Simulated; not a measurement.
# Calculations on C3H9B

### Relaxation

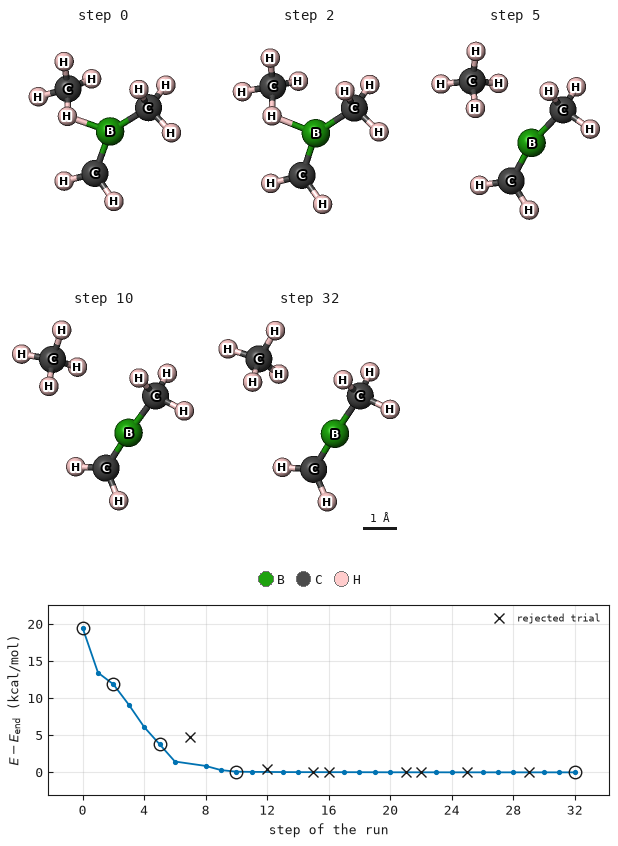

Frames of a relaxation of C3H9B (started from a transition state, displaced along its imaginary mode), marked on the history of the run. Style: ball-and-stick. Shown at a tilt.

Theory: RKS PBE0-D4/def2-TZVP. Settings: force threshold 0.005 eV/Å; at most 200 steps.

What happens along the run?

Answer. The atom that moves furthest after the best rigid fit is an H atom (1.08 Å). Largest moves by element: H 1.08 Å, B 0.87 Å, C 0.63 Å. Some distances before and after: B–H 1.398 → 2.999 Å, B–C 1.910 → 3.400 Å, C–H 1.034 → 1.090 Å, B–C 1.560 → 1.524 Å. Bonds break, among them: B–H (1.40 → 3.00 Å). Among the angles between lasting bonds that change: C–B–C 141.2° → 177.2°, H–C–H 129.5° → 109.7°, H–C–H 94.5° → 109.3°. The energy falls by 19.5 kcal/mol in 24 accepted moves (32 points after the start). The largest force component goes from 3.6 to 0.0039 eV/Å. The line search rejected the trial steps at points 7, 12, 15, 16, 21, 22, 25, 29 of the run, counted from 0. Cost: 56 s on 4 threads of Arm Neoverse V2, on a shared host. From step 0 to 2: an H atom moves most (0.17 Å), energy −7.61 kcal/mol. From step 2 to 5: the B atom moves most (0.43 Å), energy −8.08 kcal/mol. From step 5 to 10: H atoms move most (0.48 Å), energy −3.71 kcal/mol. From step 10 to 32: an H atom moves most (0.28 Å), energy −0.09 kcal/mol.

```tsv
step	E − E(0), kcal/mol	largest force component, eV/Å	note
0	0.00	3.5639	
1	-6.05	1.4270	
2	-7.61	1.1009	
3	-10.36	1.2670	
4	-13.37	0.8667	
5	-15.69	1.2568	
6	-18.03	0.7442	
7	-14.66	1.2410	rejected
8	-18.62	0.4070	
9	-19.19	0.1573	
10	-19.40	0.0981	
11	-19.43	0.0646	
12	-19.10	0.8646	rejected
13	-19.45	0.0244	
15	-19.42	0.1184	rejected
16	-19.45	0.0811	rejected
17	-19.47	0.0085	
18	-19.47	0.0423	
19	-19.47	0.0255	
20	-19.48	0.0154	
22	-19.47	0.0629	rejected
23	-19.48	0.0115	
24	-19.49	0.0275	
25	-19.49	0.0224	rejected
26	-19.49	0.0090	
27	-19.49	0.0078	
29	-19.49	0.0131	rejected
30	-19.49	0.0057	
31	-19.49	0.0051	
32	-19.49	0.0039
```

### Relaxation

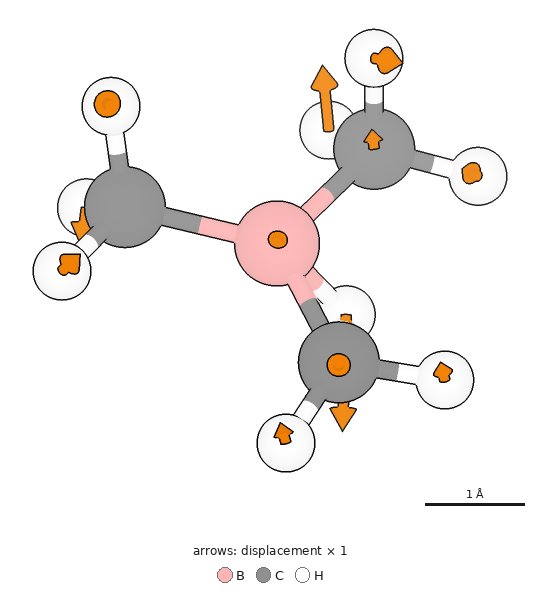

A relaxation of C3H9B (started from a transition state, displaced along its imaginary mode). The starting structure is drawn; orange arrows show the displacements, at their true length. The two geometries are superimposed by the best rigid fit.

Style: ball-and-stick. Shown at a tilt.

Theory: RKS PBE0-D4/def2-TZVP. Settings: force threshold 0.005 eV/Å; at most 200 steps.

Q: What happened in the run?

A: Over 15 accepted moves (16 points after the start) the energy falls by 52.1 kcal/mol. The largest force component goes from 2.2 to 0.0022 eV/Å. The line search rejected the trial step at point 9 of the run, counted from 0. The forces were under the threshold at step 13 (counted from 0), but the run went on from there. The atom that moves furthest after the best rigid fit is an H atom (1.22 Å). By element the largest moves are H 1.22 Å, C 0.31 Å, B 0.22 Å. Among the contacts that change: B–H 1.310 → 2.158 Å, C–H 1.497 → 1.101 Å, B–C 1.478 → 1.569 Å, B–C 1.644 → 1.568 Å. Among the angles between lasting bonds that change: B–C–H 125.4° → 115.0°, B–C–H 121.9° → 113.2°, C–B–C 127.4° → 120.7°. Among other motions, groups turn about B–C by about 30°.

### Reaction

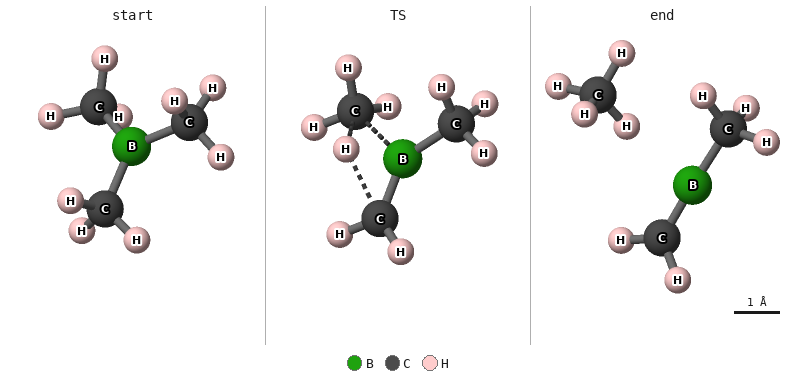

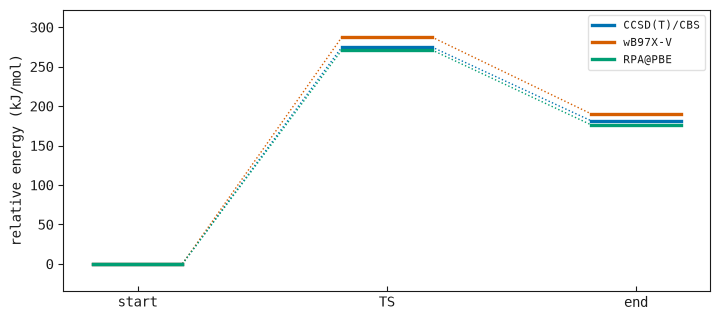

A reaction step of C$_{3}$H$_{9}$B, with its energy diagram. Style: ball-and-stick. Shown at a tilt. Dashed sticks mark bonds that form or break.

Stationary points at PBE0-D4/def2-TZVP, single-point energies with CCSD(T)/CBS, wB97X-V, RPA@PBE (def2-TZVPP where no basis is named). The energies are electronic, without zero-point or thermal terms, and both ends are the relaxed geometries reached downhill from the saddle, with any fragments still in contact. CCSD(T)/CBS stands for a frozen-core estimate: MP2 correlation extrapolated from def2-TZVPP and def2-QZVPP, CCSD(T) minus MP2 from the smaller set.

Q: Describe the step and its energetics.

A: Counted by bonded pieces, the start holds C₃H₉B and the end holds CH₄ + C₂H₅B. From the start over the saddle to the end, a bond forms: C–H (3.11 → 1.37 → 1.09 Å). Bonds break: B–C (1.57 → 1.78 → 3.40 Å), C–H (1.10 → 1.73 → 3.32 Å). The saddle has one imaginary mode, 1031i cm⁻¹. The end the start keeps a soft imaginary mode of 24i cm⁻¹, so it isn't quite a minimum. With CCSD(T)/CBS the barrier is 275.0 kJ/mol from the start and 93.6 kJ/mol from the end, and the end lies 181.3 kJ/mol above the start.

```
      level  barrier from the start (kJ/mol)  barrier from the end (kJ/mol)  the end less the start (kJ/mol)
CCSD(T)/CBS                            275.0                           93.6                            181.3
    wB97X-V                            287.6                           97.4                            190.2
    RPA@PBE                            271.2                           95.1                            176.2
```

Against CCSD(T)/CBS, RPA@PBE comes closest on the barrier from the start (−3.7 kJ/mol) and wB97X-V misses most (+12.6 kJ/mol).

### Path

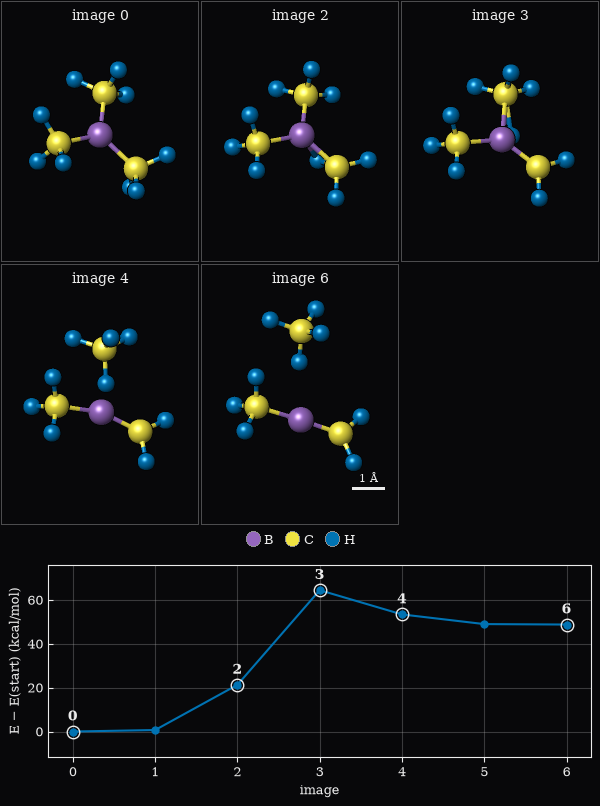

A nudged-elastic-band calculation for C3H9B. Images are numbered from 0 (start) to 6 (end). The picture is a ball-and-stick view, seen at a tilt.

These are results of RKS PBE0-D4/def2-SVP, not measurements. Set-up: 5 movable images; climbing image.

Read off the barrier and say what moves.

Answer. Breaking: B–C (1.57 → 3.40 Å), C–H (1.10 → 3.32 Å). Forming: C–H (3.11 → 1.09 Å). The highest point, image 3, lies 64.5 kcal/mol above the start and 15.7 kcal/mol above the end; the end is at +48.8 kcal/mol relative to the start. The band converged in 21 iterations. The largest component of the band force went from 3.2 to 0.05 eV/Å. The climbing image converged on the top of the path. The largest force component is 0.28 eV/Å at the start and 0.31 eV/Å at the end; unless such forces sit on atoms held in place, that end is no minimum, and the barrier measured from it can be far off.

Cost: 2 min on 4 threads of Arm Neoverse V2 (shared host).
